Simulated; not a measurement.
# BH$_{2}$F$_{3}$: geometry relaxation

- system: BH$_{2}$F$_{3}$
- method: RKS BHLYP-D4/def2-SVP

The input holds or restrains some coordinates. It belongs to a series of runs on one base structure; here: pulled along the bonds that form and break, towards end A.

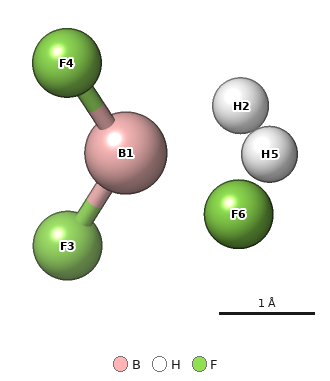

**Figure 1.** The structure as given in the input (ball-and-stick view, seen at a tilt; atoms are numbered from 1 in the order of the input). Bond lengths as drawn: B–F 1.30 Å.

## The input
```yaml
crystal:
  periodic: [false, false, false]
  atoms:
    - { symbol: B, position_ang: [-0.3325, -0.2108, -0.2161] }
    - { symbol: H, position_ang: [0.6262, 0.915, -0.54] }
    - { symbol: F, position_ang: [-0.0433, -1.3142, -0.844] }
    - { symbol: F, position_ang: [-1.5508, 0.2031, -0.0179] }
    - { symbol: H, position_ang: [0.8055, 0.5918, 0.3723] }
    - { symbol: F, position_ang: [0.495, -0.1849, 1.2458] }
basis:
  gaussian: { orbitals: def2-SVP }
hamiltonian:
  xc: bhlyp
  dispersion: d4
relax:
  f_tol: 0.15
  max_steps: 25
  restrain:
    - { distance: [0, 5], at: 2.71, k: 30.0 }
    - { distance: [4, 1], at: 1.92, k: 30.0 }
    - { distance: [0, 1], at: 1.15, k: 30.0 }
    - { distance: [4, 5], at: 0.88, k: 30.0 }
```

Run on 1 CPU thread, shared host.

Command:
```bash
dft run input.yaml --threads 1 --pin off --max-ram 2048MiB --backend cpu --events-out ev --progress --plain --runs-dir out
```

## What the program printed
```
Error: YAML parse error: error: line 13 column 7: hamiltonian.xc: unknown variant `bhlyp`, expected one of `lda`, `lda-pw`, `pw92`, `pbe`, `pbesol`, `rpbe`, `revpbe`, `blyp`, `pbe0`, `revpbe0`, `b3lyp`, `b3lyp5`, `hse06`, `wpbeh`, `hiss`, `lc_wpbe`, `cam_b3lyp`, `hf`, `r2scan`, `r2scanh`, `r2scan0`, `r2scan50`
  --> <input>:13:7
   |
11 |   gaussian: { orbitals: def2-SVP }
12 | hamiltonian:
13 |   xc: bhlyp
   |       ^ hamiltonian.xc: unknown variant `bhlyp`, expected one of `lda`, `lda-pw`, `pw92`, `pbe`, `pbesol`, `rpbe`, `revpbe`, `blyp`, `pbe0`, `revpbe0`, `b3lyp`, `b3lyp5`, `hse06`, `wpbeh`, `hiss`, `lc_wpbe`, `cam_b3lyp`, `hf`, `r2scan`, `r2scanh`, `r2scan0`, `r2scan50`
14 |   dispersion: d4
15 | relax:
   |
```

## What the run reported

| quantity | value |
| --- | --- |
| outcome | refused by the program |

## What went wrong

The program refused the input: “YAML parse error: error: line 13 column 7: hamiltonian.xc: unknown variant `bhlyp`, expected one of `lda`, `lda-pw`, `pw92`, `pbe`, `pbesol`, `rpbe`, `revpbe`, `blyp`, `pbe0`, `revpbe0`, `b3lyp`, `b3lyp5`, `hse06`, `wpbeh`, `hiss`, `lc_wpbe`, `cam_b3lyp`, `hf`, `r2scan`, `r2scanh`, `r2scan0`, `r2scan50` --> …”

Run time: the BHLYP-D4/def2-SVP relaxation behind this (6 atoms in its input) lasted 0.01 s of wall time on one thread (processor not recorded). The program was a development build.
